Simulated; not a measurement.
BFH₇NSi₂ (SMILES N[SiH]([SiH3])BF)

Input

```
crystal:
  periodic: [false, false, false]
  atoms:
    - { symbol: "N", position_ang: [-1.7091, 0.4872, 0.6653] }
    - { symbol: Si, position_ang: [-0.5418, -0.2433, -0.4044] }
    - { symbol: Si, position_ang: [1.1547, -0.9388, 0.8156] }
    - { symbol: B, position_ang: [0.166, 1.054, -1.7169] }
    - { symbol: F, position_ang: [0.7363, 2.2541, -1.2958] }
    - { symbol: H, position_ang: [-2.56922, -0.04061, 0.69545] }
    - { symbol: H, position_ang: [-1.93869, 1.46327, 0.3042] }
    - { symbol: H, position_ang: [-1.1056, -1.3709, -1.1012] }
    - { symbol: H, position_ang: [0.7164, -1.895, 1.8676] }
    - { symbol: H, position_ang: [1.7945, 0.213, 1.5377] }
    - { symbol: H, position_ang: [2.1758, -1.574, -0.0228] }
    - { symbol: H, position_ang: [-0.0254, 0.8338, -2.8491] }
basis:
  gaussian: { orbitals: def2-SVP }
hamiltonian:
  xc: b3lyp
relax:
  f_tol: 0.015
  max_steps: 40
output:
  orbitals: {}
```

Launched as:

```sh
dft run input.yaml --threads 2 --pin off --max-ram 3072MiB --backend cpu --events-out ev --progress --plain --runs-dir out
```

The fields are those of the run's last geometry, not of the input's.

The calculation used RKS B3LYP/def2-SVP.

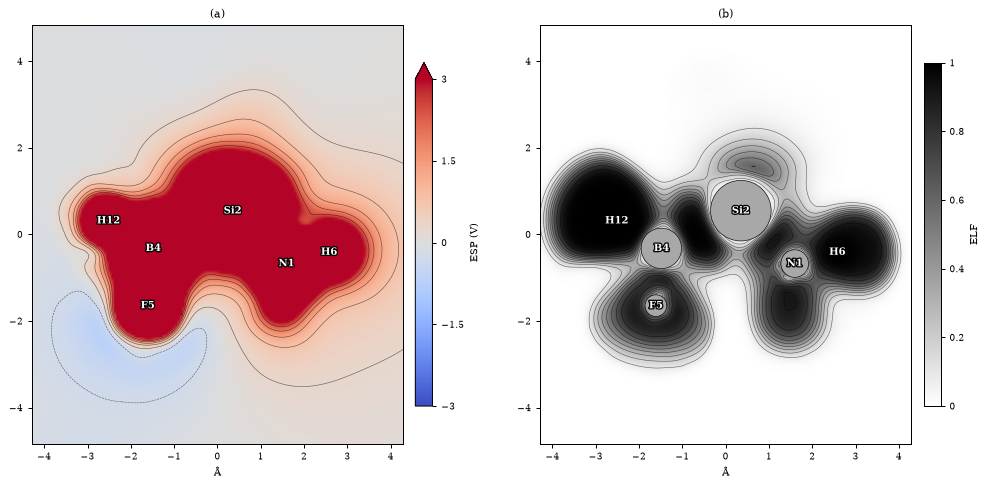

Figure 1. (a) molecular electrostatic potential; (b) ELF on the plane of atoms Si2, B4 and H12. Grey discs cover the atomic cores in the ELF map.

### Read the bonding off the picture.

- Atoms in the plane: N, Si, B, F and H.
- B–F (1.33 Å): the ELF peaks at about 0.85 between the atoms, as expected for a polar covalent bond.
- Si–N (1.74 Å): the ELF peaks at about 0.90 between the atoms, as expected for a shared but strongly polarised pair.
- Si–B (2.03 Å): the ELF peaks at about 1 between the atoms, as expected for a covalent bond.
- N–H (1.02 Å): the ELF climbs to about 1 towards the hydrogen, as it does in any bond to H: a covalent bond by its length.
- B–H (1.21 Å): the ELF climbs to about 1 towards the hydrogen: a covalent bond by its length.
- The ELF also peaks beside F5, away from the bonds: lone-pair regions.
- In this plane, outside the dense part of the molecule, the potential is most negative (−0.7 V) near F5.

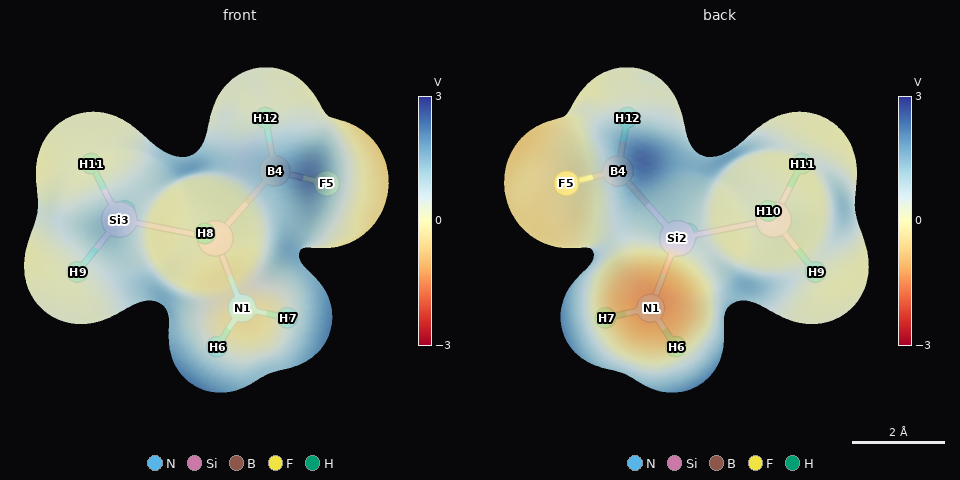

Figure 2. The electrostatic potential painted on the density surface at 0.004 e/bohr³, seen from the front and from behind; the colour scale runs from red (negative) to blue (positive).

### Describe the electrostatic potential map.

The most negative region (about −1.4 V) lies over N1, the most positive (about +2.5 V) over B4. N1 is a likely acceptor of a hydrogen bond.

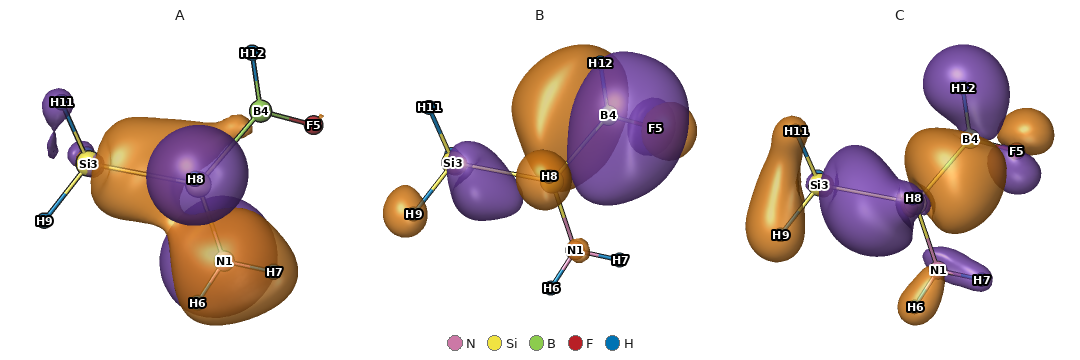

Figure 3. Three frontier orbitals at ±0.08 Å⁻³ᐟ² (orange and purple are the two phases), in no order.

### Order the three orbitals by energy and name them.

C is the HOMO−1 (−7.49 eV). Its weight (Hirshfeld) is mainly on Si2 (about 30 %), B4 (about 25 %), Si3 (about 15 %), F5 (about 10 %) and H12 (about 10 %). A is the HOMO (−6.83 eV). Its weight (Hirshfeld) is mainly on N1 (about 55 %), Si2 (about 15 %), H8 (about 10 %) and Si3 (about 10 %). B is the LUMO (−1.70 eV). It lies mainly on B4 (about 55 %), Si2 (about 15 %), F5 (about 10 %) and Si3 (about 5 %).

### What is the HOMO–LUMO gap?

5.13 eV between the orbital energies.

Timing: the B3LYP/def2-SVP relaxation behind this (12 atoms in its input) took 23 s on 2 threads of AMD EPYC 9R45 (Zen 5), with a peak memory of 0.28 GiB. The host was shared with other jobs. The program was a development build.
